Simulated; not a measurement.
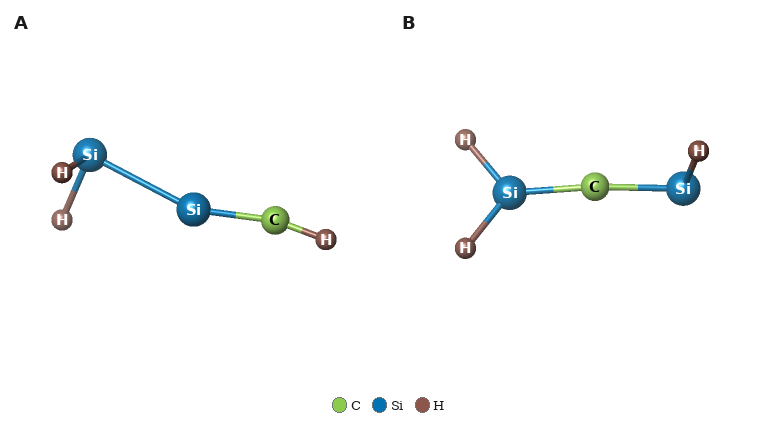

2 stationary structures of one formula. Charge −1, singlet. Geometries: PBE0-D4/def2-TZVPD. Electronic energies: PBE0-D4/def2-TZVPD, without zero-point energy. No frequency run is at hand to confirm each as a minimum.

### Rank them by energy, lowest first.

B is lowest; A lies 3.0 kcal/mol above it (Cs).

Time and hardware: of two timed runs behind this (PBE0-D4/def2-TZVPD), the shorter took 12 s of wall time and the longer 14 s, on 2 threads of Intel Xeon 6975P-C. Shared hosts; development build.
